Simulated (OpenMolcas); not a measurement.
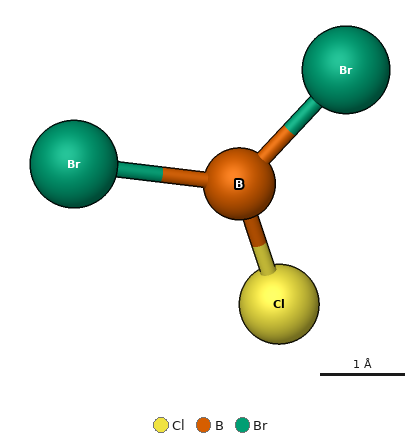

**Figure 1.** The structure as given in the input (ball-and-stick view, seen at a tilt). Bond lengths as drawn: B–Br 1.90 to 2.09 Å and B–Cl 1.73 Å.

## Run report: BBr$_{2}$Cl, single-point calculation (part 1 of 2)

- system: BBr$_{2}$Cl, SMILES ClB(Br)Br
- method: FNO-MP2/aug-pcseg-1, RHF (OpenMolcas 26.06)

A bond length was changed on purpose from its optimised value.

## Input file
```
* BBr2Cl FNO-MP2
>>> EXPORT MOLCAS_PRINT=2

&GATEWAY
  BasLib=$CurrDir
  Coord
  4
  angstrom
  Cl      -0.332107      -1.761195       0.556502
  B       -0.133627      -0.155295      -0.062018
  Br       1.283490       1.123730       0.785650
  Br      -1.204167       0.444015      -1.511298
  Basis=aug-pcseg-1
  Group=NoSym
  RICD

&SEWARD

&SCF
  PrOrbitals=1 1

&MBPT2
  FNOMP2=0.2
  DoMP2
  Frozen=24
```

Machine: 1 thread of Arm Neoverse V2, 24 GiB of memory available, shared host.

Launched with:
```bash
export MOLCAS_MEM=1860
pymolcas job.inp > job.log
```

## What the program printed
```
--- Start Module: gateway ---

                                              &GATEWAY

                       available to each process: 1.9 GB of memory, 1 thread

 Basis Set     1 Label: CL.AUG-PCSEG-1
 Basis set is read from library:.
 basistype.tbl is not found

 Basis Set     2 Label: B.AUG-PCSEG-1
 Basis set is read from library:.
 basistype.tbl is not found

 Basis Set     3 Label: BR.AUG-PCSEG-1
 Basis set is read from library:.
 basistype.tbl is not found

++    Symmetry information:
      ---------------------

                    Character Table for C1

                             E
                    a        1  x, y, xy, Rz, z, xz, Ry, yz, Rx, I
--

++    Basis set information:
      ----------------------

      Basis set label: CL.AUG-PCSEG-1.........

      Electronic valence basis set:
      ------------------
      Associated Effective Charge  17.000000 au
      Associated Actual Charge     17.000000 au
      Nuclear Model: Point charge

      Shell  nPrim  nBasis  Cartesian Spherical Contaminant
         s      13       5        X
         p      10       4        X
         d       2       2                 X

      Basis set label: B.AUG-PCSEG-1.........

      Electronic valence basis set:
      ------------------
      Associated Effective Charge   5.000000 au
      Associated Actual Charge      5.000000 au
      Nuclear Model: Point charge

      Shell  nPrim  nBasis  Cartesian Spherical Contaminant
         s       9       4        X
         p       5       3        X
         d       2       2                 X

      Basis set label: BR.AUG-PCSEG-1.........

      Electronic valence basis set:
      ------------------
      Associated Effective Charge  35.000000 au
      Associated Actual Charge     35.000000 au
      Nuclear Model: Point charge

      Shell  nPrim  nBasis  Cartesian Spherical Contaminant
         s      15       6        X
         p      12       5        X
         d       8       3                 X
--

++    Molecular structure info:
      -------------------------

                    ************************************************
                    **** Cartesian Coordinates / bohr, angstrom ****
                    ************************************************

     Center  Label                x              y              z                     x              y              z
        1      CL1             -0.627591      -3.328176       1.051636             -0.332107      -1.761195       0.556502
        2      B2              -0.252518      -0.293465      -0.117197             -0.133627      -0.155295      -0.062018
        3      BR3              2.425445       2.123542       1.484663              1.283490       1.123730       0.785650
        4      BR4             -2.275546       0.839067      -2.855939             -1.204167       0.444015      -1.511298

                    ***************************************
                    *    InterNuclear Distances / bohr    *
                    ***************************************

               1 CL1           2 B2            3 BR3           4 BR4
    1 CL1      0.000000
    2 B2       3.273580        0.000000
    3 BR3      6.263367        3.947070        0.000000
    4 BR4      5.945655        3.588311        6.526103        0.000000

                    *******************************************
                    *    InterNuclear Distances / angstrom    *
                    *******************************************

               1 CL1           2 B2            3 BR3           4 BR4
    1 CL1      0.000000
    2 B2       1.732304        0.000000
    3 BR3      3.314431        2.088700        0.000000
    4 BR4      3.146305        1.898853        3.453465        0.000000
--

            Nuclear Potential Energy            501.84923443 au

--- Stop Module: gateway /rc=_RC_ALL_IS_WELL_ ---

--- Start Module: seward ---

                                              &SEWARD

                       available to each process: 1.9 GB of memory, 1 thread

               SEWARD will generate:
                  Multipole Moment integrals up to order  2
                  Kinetic Energy integrals
                  Nuclear Attraction integrals (point charge)
                  One-Electron Hamiltonian integrals
                  Velocity integrals
                  Orbital angular momentum around ( -0.0633   0.5603  -0.3569 )
                  Velocity quadrupole around ( -0.0633   0.5603  -0.3569 )
                  RI decomposed two-electron repulsion integrals stored Cholesky style
                   - acCD auxiliary basis
                   - CD Threshold:   1.00E-04

                   Integrals are discarded if absolute value <: 1.00E-14
                   Integral cutoff threshold is set to       <: 1.00E-16

            Nuclear Potential Energy            501.84923443 au

      Basis set specifications :
      Symmetry species         a
      Basis functions          122

--- Stop Module: seward /rc=_RC_ALL_IS_WELL_ ---
--- Module seward spent 1 second ---

--- Start Module: scf ---

                                                &SCF

                       available to each process: 1.9 GB of memory, 1 thread

++    Input section:
      --------------

      Header of the integral files:

      Cartesian coordinates in angstrom:
      -----------------------------------------------------
      No.  Label        X            Y            Z
      -----------------------------------------------------
       1   CL1       -0.33210700  -1.76119500   0.55650200
       2   B2        -0.13362700  -0.15529500  -0.06201800
       3   BR3        1.28349000   1.12373000   0.78565000
       4   BR4       -1.20416700   0.44401500  -1.51129800
      -----------------------------------------------------
      Nuclear repulsion energy =  501.84923443
--

++    Orbital specifications:
      -----------------------

      Symmetry species               1
                                     a
      Frozen orbitals                0
      Occupied orbitals             46
      Secondary orbitals            76
      Deleted orbitals               0
      Total number of orbitals     122
      Number of basis functions    122
--

      Molecular charge                           0.000

++    Optimization specifications:
      ----------------------------

      SCF Algorithm: LK-RI/DF
      LK screening threshold:                     4.50E-02
      Local-Exchange (LK) algorithm.
       - the density matrix is decomposed
      The actual AO density is used
      Number of density matrices in core                 5
      Maximum number of NDDO SCF iterations            400
      Maximum number of HF SCF iterations              400
      Threshold for SCF energy change             1.00E-09
      Threshold for density matrix                1.00E-04
      Threshold for Fock matrix                   1.50E-04
      Threshold for linear dependence             1.00E-09
      Threshold at which DIIS is turned on        1.50E-01
      Maximum depth in the DIIS procedure                5
      Maximum depth in the BFGS Hessian update          30
      Threshold at which QNR/C2DIIS is turned on  7.50E-02
      Threshold for Norm(delta) (QNR/C2DIIS)      1.00E-03
      All orbitals punched on: SCFORB
--

      Input vectors read from INPORB
      Orbital file label: *Guess orbitals

++ Convergence information
                                   SCF        iterations: Energy and convergence statistics

Iter     Tot. SCF        One-elec.       Two-elec.     Energy      Max Dij or  Max Fij      DNorm      TNorm      AccCon     Time
         Energy          Energy          Energy        Change      Delta Norm                                                in Sec.

 The total and one-electron energies are shifted by a value of      5000. a.u.

   1  -628.141756460 -3832.262413879  2702.271422986   0.00E+00    1.47E-01*   3.71E-01*    1.92E+01   5.45E+02   None         0.
   2  -628.340719546 -3833.952672353  2703.762718374  -1.99E-01*   2.31E-01*   9.16E-02*    1.93E+01   5.46E+02   EDIIS        0.
   3  -628.385141366 -3833.518243407  2703.283867609  -4.44E-02*   4.03E-02*   2.76E-02*    1.93E+01   5.45E+02   EDIIS        0.
   4  -628.416485828 -3833.555988118  2703.290267857  -3.13E-02*   2.32E-02*   1.28E-02*    1.93E+01   5.46E+02   c2DIIS       0.
   5  -628.420140273 -3833.582652483  2703.313277777  -3.65E-03*   8.27E-03*   2.30E-03*    1.93E+01   5.46E+02   QNRc2DIIS    0.
   6  -628.420280563 -3833.570853009  2703.301338014  -1.40E-04*   8.51E-03*   1.76E-03*    1.93E+01   5.46E+02   QNRc2DIIS    0.
   7  -628.420318101 -3833.573029695  2703.303477161  -3.75E-05*   1.32E-03*   4.46E-04*    1.93E+01   5.46E+02   QNRc2DIIS    0.
   8  -628.420321451 -3833.574891797  2703.305335914  -3.35E-06*   3.09E-04    4.16E-05     1.93E+01   5.46E+02   QNRc2DIIS    0.
   9  -628.420321571 -3833.574257219  2703.304701216  -1.20E-07*   4.40E-05    7.55E-06     1.93E+01   5.46E+02   QNRc2DIIS    0.
  10  -628.420321575 -3833.574750748  2703.305194741  -3.89E-09*   1.36E-05    2.41E-06     1.93E+01   5.46E+02   QNRc2DIIS    0.
  11  -628.420321575 -3833.574880163  2703.305324155  -3.15E-10    7.81E-06    9.64E-07     1.93E+01   5.46E+02   QNRc2DIIS    0.

       Convergence after  11 Iterations
--

 *****************************************************************************************************************************
 *                                             SCF/KS-DFT Program, Final results                                             *
 *                                                       Final Results                                                       *
 *****************************************************************************************************************************

::    Total SCF energy                              -5628.4203215750
      One-electron energy                           -8833.5748801626
      Two-electron energy                            2703.3053241550
      Nuclear repulsion energy                        501.8492344326
      Kinetic energy (interpolated)                  5631.4180155666
      Virial theorem                                    0.9994676840
      Total spin, S(S+1)                                0.0000000000
      Total spin, S                                     0.0000000000
      Max non-diagonal density matrix element           0.0000052653
      Max non-diagonal Fock matrix element              0.0000008265

      All orbitals with orbital energies smaller than  E(LUMO)+0.5 are printed

++    Molecular orbitals:
      -------------------

      Title: SCF orbitals

      Molecular orbitals for symmetry species 1: a

          Orbital            1         2         3         4         5         6         7         8         9        10
          Energy         -489.9658 -489.9491 -104.8431  -65.1404  -65.1224  -58.5430  -58.5423  -58.5420  -58.5252  -58.5242
          Occ. No.          2.0000    2.0000    2.0000    2.0000    2.0000    2.0000    2.0000    2.0000    2.0000    2.0000
```

Run time: the OpenMolcas run behind this (4 atoms in its input) needed 7.5 s of wall time on one thread of Arm Neoverse V2. The machine was shared, so the time is rough.
